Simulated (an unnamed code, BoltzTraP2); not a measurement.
**NaAgH2 (invented, alpha-NaFeO2 type): deformation potentials from strained cells**

Aim: how do the band edges of NaAgH2 (invented, alpha-NaFeO2 type) move and split under small strains? The cell was relaxed beforehand at this level; its volume lies 29.3 % under that of the starting entry.

Main program and level: unnamed code; DFT LDA, scalar-relativistic, plane waves, PAW.

**1. The structure**

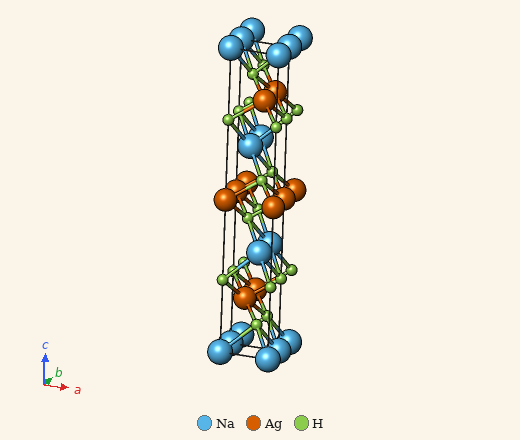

The starting structure, seen slightly off an axis (sodium blue, silver orange, hydrogen green). 1×2×1 cells are drawn. This picture shows the conventional cell, with its axes. Bonds to atoms that aren't drawn are left out. Some periodic images of atoms are drawn too.

**2. Tight relaxation**

The runs that follow take small differences, which need a base closer to rest than an ordinary relaxation gives.

Contents of input.yaml:

```yaml
crystal:
  lattice:
    - [1.5602667212, 0.9008204115, 5.1437948164]
    - [-1.5602667212, 0.9008204115, 5.1437948164]
    - [0.0, -1.801640823, 5.1437948164]
  atoms:
    - { symbol: Na, position: [1.0, 0.0, 0.0] }
    - { symbol: Ag, position: [0.5, 0.5, 0.5] }
    - { symbol: H, position: [0.2369055112, 0.2369055112, 0.2369055112] }
    - { symbol: H, position: [0.7630944888, 0.7630944888, 0.7630944888] }
kpoints:
  mp_grid: { grid: [12, 12, 12] }
hamiltonian:
  xc: lda
scf:
  occupations: { method: fixed }
output:
  forces: true
  stress: true
  eigenvalues: true
relax:
  adjacent_minimum: "off"
  f_tol: 0.001
  max_steps: 60
  cell: { stress_tol: 0.01 }
```

On the command line:

```bash
$ dft run input.yaml --threads 2 --pin off --max-ram 5120MiB --backend cpu --events-out ev --progress --plain --runs-dir out
```

Numbers of over 12 decimals in the logs are rounded to 6 here.

The log of the run:

```text
[...]
cell:  # Å, volume = 43.3782 Å³
    - [1.560267, 0.900820, 5.1437948164]
    - [-1.560267, 0.900820, 5.1437948164]
    - [0.0, -1.801641, 5.1437948164]
  atoms:
    - { symbol: Na, position: [1.0, 5.551115123125783e-17, 0.0] }
    - { symbol: Ag, position: [0.5, 0.5, 0.5] }
    - { symbol: H, position: [0.2369055112, 0.2369055112, 0.2369055112] }
    - { symbol: H, position: [0.7630944888, 0.7630944888, 0.7630944888] }
[key lines of the parts left out:]
SCF converged after 5 iterations
Free energy (F): -8955.713126 eV
Fermi energy:    9.021701 eV
P = ⅓ Tr σ = -0.0002 GPa (-0.002 kbar)
```

The job ended after 2.8 s (2 threads of AMD EPYC 9R45, shared host; peak memory 0.49 GiB).

Little changed from the start: no atom moved by 0.005 Å and no cell edge by 0.1 %.

Numbers from this step:

```
free energy                         : -8955.7131 eV
pressure                            : -1.94e-4 GPa
energy per atom                     : -2238.9283 eV
volume per atom                     : 10.84 Å³
VBM k                               : 0, 0.25, -0.25
CBM k                               : 0.08333, -0.4167, -0.4167
gap on the ground-state mesh        : 1.542 eV
direct gap on the ground-state mesh : 1.626 eV
```

**3. Effective masses**

Central differences along 13 directions give the curvature at each extremum. Two step lengths are used, which the caption names.

input.yaml, the sections that differ from step 2:

```yaml
scf:
  occupations: { method: gaussian, width: 0.01 }
  n_extra_bands: 10
output:
  eigenvalues: true
  eigenstates:
    kpoints:
      - [0.12981253, -0.398079245, -0.397960956]
      - [0.131799123, -0.400065838, -0.397960956]
      - [0.13095949, -0.396932285, -0.400254876]
      - [0.136361813, -0.391529962, -0.391411673]
      - [0.132028287, -0.398672955, -0.399583003]
      - [0.13040624, -0.400295002, -0.396338909]
      - [0.135848306, -0.394852936, -0.393329914]
      - [0.126586221, -0.404115021, -0.402591998]
      [... 257 more points cut here ...]
checkpoint:
  read: start.run
  write: ck
  compress: false
  write_wavefunctions: false
  write_every: 100000
# crystal, kpoints, hamiltonian: as in step 2
# relax: removed
```

The log of the run:

```text
[...]
Crystal: 4 atoms, lattice volume = 43.378 Å³
Basis set: ecut = 420 eV, 833 PW (Γ), FFT grids on a1−a3, a2−a3, a3
Bands: 25, of which v1, the nominal top of the filled ones, is band 15 counted from 1 (14 counted from 0)
Symmetry: 12 space group operations
[...]
k-points: 189 of 1728
[...]
--- Band table (eV; the first three rows and the last of 189) ---
  k-point 0: bands = [... 11 lower, 4.4075, 4.9381, 5.0678, 5.0678, 10.7842, 17.8166, 18.9216, 23.3459, ... 6 higher]
  k-point 1: bands = [... 11 lower, 4.4787, 4.6066, 5.0523, 5.7241, 10.9051, 17.4720, 18.3195, 22.0915, ... 6 higher]
  k-point 2: bands = [... 11 lower, 4.4572, 4.6784, 5.0115, 6.5273, 11.2753, 16.2468, 17.0456, 20.9826, ... 6 higher]
  k-point 188: bands = [... 11 lower, 4.4091, 4.4091, 5.0737, 5.0737, 13.4097, 16.0640, 18.8213, 20.5938, ... 6 higher]
[key lines of the parts left out:]
SCF converged after 6 iterations
Free energy (F): -8955.713126 eV
Fermi energy:    9.792684 eV
```

Run time: 2.6 s. Hardware: 2 threads; peak memory 0.49 GiB; 5 s of CPU time.

Numbers from this step:

- gap: 1.460 eV
- least direct gap at the extrema: 1.8 eV

Principal masses from central differences at 0.008 and 0.03 1/Å; none where several bands meet, where no mass tensor could be fitted or where the gap at the point is too small for a parabola. Band extrema:

```tsv
band	point	k1	k2	k3	valleys in the zone	degeneracy	E - E_VBM (eV)	direct gap there (eV)	m1 (m_e)	m2 (m_e)	m3 (m_e)	DOS mass of one valley (m_e)	conductivity mass (m_e)	non-parabolicity (1/eV)
conduction	(0.13,0.6,0.6)	0.1298	-0.3981	-0.398	6	1	1.46	1.8	0.205	0.759	1.28	0.584	0.43	-
conduction	(0.02,0.38,0.65)	0.0167	0.3754	-0.3495	12	1	1.522	1.939	0.251	0.539	3.33	0.767	0.489	-
conduction	Γ	0	0	0	1	1	1.756	5.716	0.276	1.37	1.37	0.804	0.59	-
valence	Γ-S_0 0.74	-5.00e-4	0.2556	-0.2562	6	1	0	2.901	0.31	0.44	18.3	1.36	0.54	-
valence	(0.08,0.3,-0.21)	0.0819	0.3011	-0.207	12	1	-0.0036	2.864	0.266	0.554	17.1	1.36	0.534	-
```

The refined gap is 1.460 eV, 82 meV under the value on the ground-state mesh, which misses an extremum.

**4. Strained cell: uniform, +0.5 %**

Uniform scaling of the cell gives the volume potentials and the stiffness against it.

The cell differs from the one that the last finished run ended in (a 5.450 → 5.477 Å, b 5.450 → 5.477 Å, c 5.450 → 5.477 Å).

Contents of input.yaml:

```yaml
crystal:
  lattice:
    - [1.5680680548, 0.9053245136, 5.1695137905]
    - [-1.5680680548, 0.9053245136, 5.1695137905]
    - [0.0, -1.8106490271, 5.1695137905]
  atoms:
    - { symbol: Na, position: [1.0, 0.0, 0.0] }
    - { symbol: Ag, position: [0.5, 0.5, 0.5] }
    - { symbol: H, position: [0.2369055112, 0.2369055112, 0.2369055112] }
    - { symbol: H, position: [0.7630944888, 0.7630944888, 0.7630944888] }
kpoints:
  mp_grid: { grid: [9, 9, 9] }
hamiltonian:
  xc: lda
scf:
  occupations: { method: gaussian, width: 0.01 }
  n_extra_bands: 7
output:
  forces: true
  stress: true
  eigenvalues: true
  eigenstates:
    kpoints:
      - [-0.12981253, 0.398079245, 0.397960956]
      - [-0.12981253, 0.397960956, 0.398079245]
      - [0.398079245, -0.12981253, 0.397960956]
      - [0.397960956, -0.12981253, 0.398079245]
      - [0.398079245, 0.397960956, -0.12981253]
      - [0.397960956, 0.398079245, -0.12981253]
      - [-0.016719913, -0.375397291, 0.349542987]
      - [-0.016719913, 0.349542987, -0.375397291]
      - [-0.375397291, -0.016719913, 0.349542987]
      - [0.349542987, -0.016719913, -0.375397291]
      - [-0.375397291, 0.349542987, -0.016719913]
      - [0.349542987, -0.375397291, -0.016719913]
      - [0.0, 0.0, 0.0]
      - [0.000486626, -0.255619087, 0.256208003]
      - [0.000486626, 0.256208003, -0.255619087]
      - [-0.255619087, 0.000486626, 0.256208003]
      - [0.256208003, 0.000486626, -0.255619087]
      - [-0.255619087, 0.256208003, 0.000486626]
      - [0.256208003, -0.255619087, 0.000486626]
  write_potential: true
  volumetric_format: npy
relax:
  adjacent_minimum: "off"
  f_tol: 0.002
  max_steps: 30
```

The log of the run:

```text
[...]
--- Relaxed structure (4 steps of the walk, 4 accepted, 0 SCFs on fresh bases) ---
  F+E_penalty+E_count = -8955.71132327 eV   max|allowed force component| = 2.040e-4 eV/Å
  atoms:
    - { symbol: Na, position: [1.0, 0.0, 0.0] }
    - { symbol: Ag, position: [0.5, 0.5, 0.500000] }
    - { symbol: H, position: [0.236456, 0.236456, 0.236456] }
    - { symbol: H, position: [0.763544, 0.763544, 0.763544] }
[key lines of the parts left out:]
SCF converged after 3 iterations
Free energy (F): -8955.711323 eV
Fermi energy:    9.564000 eV
P = ⅓ Tr σ = -0.8607 GPa (-8.607 kbar)
```

Elapsed: 2.8 s, on 2 threads; peak memory 0.44 GiB.

Step by step:

```tsv
step	energy less that of the first step (eV)	largest force component (eV/Å)
1	0.0000	0.0207
2	0.0000	0.0191
3	-0.0001	0.0002
4	-0.0001	0.0002
```

The run keeps the 12 symmetry operations that it works with, so distortions that break them were not tested.

Final coordinates:

```xyz
4
Lattice="1.5681 0.9053 5.1695 -1.5681 0.9053 5.1695 0.0000 -1.8106 5.1695" Properties=species:S:1:pos:R:3 pbc="T T T"
Na    1.5681    0.9053    5.1695
Ag    0.0000    0.0000    7.7543
H     0.0000    0.0000    3.6671
H     0.0000    0.0000   11.8415
```

From the run's Fermi level; bands 1 to 15 are filled. Levels at the listed points:

```tsv
k1	k2	k3	band 13 (eV)	band 14 (eV)	band 15 (eV)	band 16 (eV)	band 17 (eV)	band 18 (eV)
-0.1298	0.3981	0.398	-4.899	-4.122	-1.083	0.7129	1.697	7.43
-0.1298	0.398	0.3981	-4.899	-4.122	-1.083	0.7129	1.697	7.43
0.3981	-0.1298	0.398	-4.899	-4.122	-1.083	0.7129	1.697	7.43
0.398	-0.1298	0.3981	-4.899	-4.122	-1.083	0.7129	1.697	7.43
0.3981	0.398	-0.1298	-4.899	-4.122	-1.083	0.7129	1.697	7.43
0.398	0.3981	-0.1298	-4.899	-4.122	-1.083	0.7129	1.697	7.43
-0.0167	-0.3754	0.3495	-4.927	-2.172	-1.157	0.7626	2.269	3.931
-0.0167	0.3495	-0.3754	-4.927	-2.172	-1.157	0.7626	2.269	3.931
-0.3754	-0.0167	0.3495	-4.927	-2.172	-1.157	0.7626	2.269	3.931
0.3495	-0.0167	-0.3754	-4.927	-2.172	-1.157	0.7626	2.269	3.931
-0.3754	0.3495	-0.0167	-4.927	-2.172	-1.157	0.7626	2.269	3.931
0.3495	-0.3754	-0.0167	-4.927	-2.172	-1.157	0.7626	2.269	3.931
0	0	0	-4.769	-4.669	-4.669	0.9945	7.966	9.058
5.00e-4	-0.2556	0.2562	-5.017	-3.319	-0.7402	2.123	2.925	3.693
5.00e-4	0.2562	-0.2556	-5.017	-3.319	-0.7402	2.123	2.925	3.693
-0.2556	5.00e-4	0.2562	-5.017	-3.319	-0.7402	2.123	2.925	3.693
0.2562	5.00e-4	-0.2556	-5.017	-3.319	-0.7402	2.123	2.925	3.693
-0.2556	0.2562	5.00e-4	-5.017	-3.319	-0.7402	2.123	2.925	3.693
0.2562	-0.2556	5.00e-4	-5.017	-3.319	-0.7402	2.123	2.925	3.693
```

The pressure is -0.86 GPa.

From the first step to the last the energy fell by 0.000 eV, and the largest move was 0.007 Å (H3 and 1 other atom alike).

**5. Strained cell: uniform, -0.5 %**

The same strain reversed: the difference of the two runs gives the linear term.

The cell differs from the one that the last finished run ended in (a 5.477 → 5.423 Å, b 5.477 → 5.423 Å, c 5.477 → 5.423 Å).

Changes to input.yaml since step 4:

```diff
@@ -2,5 +2,5 @@
   lattice:
-    - [1.5680680548, 0.9053245136, 5.1695137905]
-    - [-1.5680680548, 0.9053245136, 5.1695137905]
-    - [0.0, -1.8106490271, 5.1695137905]
+    - [1.5524653876, 0.8963163094, 5.1180758423]
+    - [-1.5524653876, 0.8963163094, 5.1180758423]
+    - [0.0, -1.7926326189, 5.1180758423]
   atoms:
```

The log of the run:

```text
[...]
Crystal: 4 atoms, lattice volume = 42.731 Å³
Basis set: ecut = 420 eV, 827 PW (Γ), FFT grids on a1−a2, a2, −a2+a3
Bands: 22, of which v1, the nominal top of the filled ones, is band 15 counted from 1 (14 counted from 0)
Symmetry: 12 space group operations
[...]
k-points: 85 of 729
[...]
--- Relaxed structure (4 steps of the walk, 4 accepted, 0 SCFs on fresh bases) ---
  F+E_penalty+E_count = -8955.71127289 eV   max|allowed force component| = 2.346e-4 eV/Å
  atoms:
    - { symbol: Na, position: [1.0, 5.551115123125783e-17, 5.551115123125783e-17] }
    - { symbol: Ag, position: [0.500000, 0.500000, 0.5] }
    - { symbol: H, position: [0.237353, 0.237353, 0.237353] }
    - { symbol: H, position: [0.762647, 0.762647, 0.762647] }
[key lines of the parts left out:]
SCF converged after 3 iterations
Free energy (F): -8955.711273 eV
Fermi energy:    10.006757 eV
P = ⅓ Tr σ = 0.9223 GPa (9.223 kbar)
```

Wall time 2.6 s (2 threads); peak memory 0.43 GiB.

Step by step:

```tsv
step	energy less that of the first step (eV)	largest force component (eV/Å)
1	0.0000	0.0222
2	0.0000	0.0205
3	-0.0002	0.0002
4	-0.0002	0.0002
```

Forces are held to the 12 operations that the run works with; a distortion that breaks them can't arise in this run.

The relaxed structure:

```xyz
4
Lattice="1.5525 0.8963 5.1181 -1.5525 0.8963 5.1181 0.0000 -1.7926 5.1181" Properties=species:S:1:pos:R:3 pbc="T T T"
Na    1.5525    0.8963    5.1181
Ag    0.0000    0.0000    7.6771
H     0.0000    0.0000    3.6444
H     0.0000    0.0000   11.7099
```

From the run's Fermi level; bands 1 to 15 are filled. Levels at the listed points:

```tsv
k1	k2	k3	band 13 (eV)	band 14 (eV)	band 15 (eV)	band 16 (eV)	band 17 (eV)	band 18 (eV)
-0.1298	0.3981	0.398	-5.004	-4.189	-1.106	0.6991	1.671	7.556
-0.1298	0.398	0.3981	-5.004	-4.189	-1.106	0.6991	1.671	7.556
0.3981	-0.1298	0.398	-5.004	-4.189	-1.106	0.6991	1.671	7.556
0.398	-0.1298	0.3981	-5.004	-4.189	-1.106	0.6991	1.671	7.556
0.3981	0.398	-0.1298	-5.004	-4.189	-1.106	0.6991	1.671	7.556
0.398	0.3981	-0.1298	-5.004	-4.189	-1.106	0.6991	1.671	7.556
-0.0167	-0.3754	0.3495	-5.037	-2.219	-1.185	0.7736	2.256	3.976
-0.0167	0.3495	-0.3754	-5.037	-2.219	-1.185	0.7736	2.256	3.976
-0.3754	-0.0167	0.3495	-5.037	-2.219	-1.185	0.7736	2.256	3.976
0.3495	-0.0167	-0.3754	-5.037	-2.219	-1.185	0.7736	2.256	3.976
-0.3754	0.3495	-0.0167	-5.037	-2.219	-1.185	0.7736	2.256	3.976
0.3495	-0.3754	-0.0167	-5.037	-2.219	-1.185	0.7736	2.256	3.976
0	0	0	-4.921	-4.762	-4.762	1.007	8.101	9.221
5.00e-4	-0.2556	0.2562	-5.135	-3.375	-0.7688	2.169	2.915	3.688
5.00e-4	0.2562	-0.2556	-5.135	-3.375	-0.7688	2.169	2.915	3.688
-0.2556	5.00e-4	0.2562	-5.135	-3.375	-0.7688	2.169	2.915	3.688
0.2562	5.00e-4	-0.2556	-5.135	-3.375	-0.7688	2.169	2.915	3.688
-0.2556	0.2562	5.00e-4	-5.135	-3.375	-0.7688	2.169	2.915	3.688
0.2562	-0.2556	5.00e-4	-5.135	-3.375	-0.7688	2.169	2.915	3.688
```

The pressure is 0.92 GPa.

**6. Strained cell: along x, +0.5 %**

A stretch along x gives the potentials and stresses for that axis.

Changes to input.yaml since step 5:

```diff
@@ -2,5 +2,5 @@
   lattice:
-    - [1.5524653876, 0.8963163094, 5.1180758423]
-    - [-1.5524653876, 0.8963163094, 5.1180758423]
-    - [0.0, -1.7926326189, 5.1180758423]
+    - [1.5680680548, 0.9008204115, 5.1437948164]
+    - [-1.5680680548, 0.9008204115, 5.1437948164]
+    - [0.0, -1.801640823, 5.1437948164]
   atoms:
```

The log of the run:

```text
[...]
Crystal: 4 atoms, lattice volume = 43.595 Å³
Basis set: ecut = 420 eV, 837 PW (Γ), FFT grids on a1−a2, a2, −a2+a3
Bands: 22, of which v1, the nominal top of the filled ones, is band 15 counted from 1 (14 counted from 0)
Symmetry: 4 space group operations
[...]
k-points: 205 of 729
[...]
--- Relaxed structure (3 steps of the walk, 3 accepted, 0 SCFs on fresh bases) ---
  F+E_penalty+E_count = -8955.71286056 eV   max|allowed force component| = 1.879e-3 eV/Å
  atoms:
    - { symbol: Na, position: [1.0, 0.0, 5.551115123125783e-17] }
    - { symbol: Ag, position: [0.5, 0.5, 0.5] }
    - { symbol: H, position: [0.237531, 0.237531, 0.234987] }
    - { symbol: H, position: [0.762469, 0.762469, 0.765013] }
[key lines of the parts left out:]
SCF converged after 5 iterations
Free energy (F): -8955.712861 eV
Fermi energy:    9.716649 eV
P = ⅓ Tr σ = -0.2851 GPa (-2.851 kbar)
```

Wall time 4.6 s (2 threads); peak memory 0.51 GiB.

Step by step:

```tsv
step	energy less that of the first step (eV)	largest force component (eV/Å)
1	0.0000	0.0093
2	0.0000	0.0086
3	-0.0001	0.0019
```

The run keeps the 4 symmetry operations that it works with, so distortions that break them were not tested.

Final coordinates:

```xyz
4
Lattice="1.5681 0.9008 5.1438 -1.5681 0.9008 5.1438 0.0000 -1.8016 5.1438" Properties=species:S:1:pos:R:3 pbc="T T T"
Na    1.5681    0.9008    5.1438
Ag    0.0000    0.0000    7.7157
H     0.0000    0.0046    3.6523
H     0.0000   -0.0046   11.7790
```

From the run's Fermi level; bands 1 to 15 are filled. Levels at the listed points:

```tsv
k1	k2	k3	band 13 (eV)	band 14 (eV)	band 15 (eV)	band 16 (eV)	band 17 (eV)	band 18 (eV)
-0.1298	0.3981	0.398	-4.941	-4.159	-1.119	0.6837	1.678	7.466
-0.1298	0.398	0.3981	-4.941	-4.159	-1.119	0.6837	1.678	7.466
0.3981	-0.1298	0.398	-4.941	-4.159	-1.119	0.6837	1.678	7.466
0.398	-0.1298	0.3981	-4.941	-4.159	-1.119	0.6837	1.678	7.466
0.3981	0.398	-0.1298	-4.95	-4.153	-1.065	0.7171	1.694	7.515
0.398	0.3981	-0.1298	-4.95	-4.153	-1.065	0.7171	1.694	7.515
-0.0167	-0.3754	0.3495	-4.974	-2.2	-1.184	0.7435	2.248	3.939
-0.0167	0.3495	-0.3754	-4.974	-2.199	-1.187	0.7437	2.247	3.942
-0.3754	-0.0167	0.3495	-4.974	-2.2	-1.184	0.7435	2.248	3.939
0.3495	-0.0167	-0.3754	-4.974	-2.199	-1.187	0.7437	2.247	3.942
-0.3754	0.3495	-0.0167	-4.973	-2.202	-1.162	0.7496	2.268	3.922
0.3495	-0.3754	-0.0167	-4.973	-2.202	-1.162	0.7496	2.268	3.922
0	0	0	-4.812	-4.713	-4.71	1.015	7.98	9.107
5.00e-4	-0.2556	0.2562	-5.065	-3.35	-0.7457	2.107	2.912	3.7
5.00e-4	0.2562	-0.2556	-5.065	-3.35	-0.7456	2.107	2.913	3.699
-0.2556	5.00e-4	0.2562	-5.065	-3.35	-0.7457	2.107	2.912	3.7
0.2562	5.00e-4	-0.2556	-5.065	-3.35	-0.7456	2.107	2.913	3.699
-0.2556	0.2562	5.00e-4	-5.068	-3.355	-0.7789	2.14	2.91	3.683
0.2562	-0.2556	5.00e-4	-5.068	-3.355	-0.7789	2.14	2.91	3.683
```

First to last step the energy falls by 0.000 eV; the largest move, 0.006 Å, is that of H3 and 1 other atom alike.

**7. Strained cell: along x, -0.5 %**

The opposite sign, so that central differences cancel the even orders.

Changes to input.yaml since step 6:

```diff
@@ -2,4 +2,4 @@
   lattice:
-    - [1.5680680548, 0.9008204115, 5.1437948164]
-    - [-1.5680680548, 0.9008204115, 5.1437948164]
+    - [1.5524653876, 0.9008204115, 5.1437948164]
+    - [-1.5524653876, 0.9008204115, 5.1437948164]
     - [0.0, -1.801640823, 5.1437948164]
```

The log of the run:

```text
[...]
Crystal: 4 atoms, lattice volume = 43.161 Å³
Basis set: ecut = 420 eV, 833 PW (Γ), FFT grids on a1−a2, a2, −a2+a3
Bands: 22, of which v1, the nominal top of the filled ones, is band 15 counted from 1 (14 counted from 0)
Symmetry: 4 space group operations
[...]
k-points: 205 of 729
[...]
--- Relaxed structure (3 steps of the walk, 3 accepted, 0 SCFs on fresh bases) ---
  F+E_penalty+E_count = -8955.71285628 eV   max|allowed force component| = 1.923e-3 eV/Å
  atoms:
    - { symbol: Na, position: [1.000000, -1.1102230246251565e-16, -5.551115123125783e-17] }
    - { symbol: Ag, position: [0.500000, 0.500000, 0.500000] }
    - { symbol: H, position: [0.236329, 0.236329, 0.238752] }
    - { symbol: H, position: [0.763671, 0.763671, 0.761248] }
[key lines of the parts left out:]
SCF converged after 5 iterations
Free energy (F): -8955.712856 eV
Fermi energy:    9.861537 eV
P = ⅓ Tr σ = 0.2923 GPa (2.923 kbar)
```

Wall time 4.6 s (2 threads); peak memory 0.52 GiB; 8.9 s of CPU time.

The steps of the relaxation:

```tsv
step	energy less that of the first step (eV)	largest force component (eV/Å)
1	0.0000	0.0098
2	0.0000	0.0090
3	-0.0001	0.0019
```

Forces are held to the 4 operations that the run works with; a distortion that breaks them can't arise in this run.

The relaxed structure:

```xyz
4
Lattice="1.5525 0.9008 5.1438 -1.5525 0.9008 5.1438 0.0000 -1.8016 5.1438" Properties=species:S:1:pos:R:3 pbc="T T T"
Na    1.5525    0.9008    5.1438
Ag    0.0000    0.0000    7.7157
H     0.0000   -0.0044    3.6594
H     0.0000    0.0044   11.7720
```

From the run's Fermi level; bands 1 to 15 are filled. Levels at the listed points:

```tsv
k1	k2	k3	band 13 (eV)	band 14 (eV)	band 15 (eV)	band 16 (eV)	band 17 (eV)	band 18 (eV)
-0.1298	0.3981	0.398	-4.972	-4.162	-1.081	0.7175	1.679	7.508
-0.1298	0.398	0.3981	-4.972	-4.162	-1.081	0.7175	1.679	7.508
0.3981	-0.1298	0.398	-4.972	-4.162	-1.081	0.7175	1.679	7.508
0.398	-0.1298	0.3981	-4.972	-4.162	-1.081	0.7175	1.679	7.508
0.3981	0.398	-0.1298	-4.963	-4.168	-1.134	0.6821	1.663	7.46
0.398	0.3981	-0.1298	-4.963	-4.168	-1.134	0.6821	1.663	7.46
-0.0167	-0.3754	0.3495	-5.001	-2.202	-1.169	0.7827	2.266	3.957
-0.0167	0.3495	-0.3754	-5	-2.203	-1.167	0.7826	2.268	3.954
-0.3754	-0.0167	0.3495	-5.001	-2.202	-1.169	0.7827	2.266	3.957
0.3495	-0.0167	-0.3754	-5	-2.203	-1.167	0.7826	2.268	3.954
-0.3754	0.3495	-0.0167	-5.002	-2.2	-1.191	0.7759	2.245	3.974
0.3495	-0.3754	-0.0167	-5.002	-2.2	-1.191	0.7759	2.245	3.974
0	0	0	-4.889	-4.732	-4.729	0.9761	8.076	9.159
5.00e-4	-0.2556	0.2562	-5.098	-3.356	-0.7748	2.174	2.916	3.671
5.00e-4	0.2562	-0.2556	-5.098	-3.356	-0.7749	2.174	2.916	3.671
-0.2556	5.00e-4	0.2562	-5.098	-3.356	-0.7748	2.174	2.916	3.671
0.2562	5.00e-4	-0.2556	-5.098	-3.356	-0.7749	2.174	2.916	3.671
-0.2556	0.2562	5.00e-4	-5.094	-3.35	-0.7421	2.143	2.919	3.686
0.2562	-0.2556	5.00e-4	-5.094	-3.35	-0.7421	2.143	2.919	3.686
```

[end of part 1 of 2]

[Launcher and loader lines and one remark on files are left out of these logs.]

[Logs are printed without paths, hosts, clocks, repeated set-up lines and the standing remarks that a program may print on its own settings, such as how far it seeks lower states.]

[Hosts, paths, dates, database ids (printed as entryN), source tags and the programs' standing remarks are cut or masked in the printed files.]
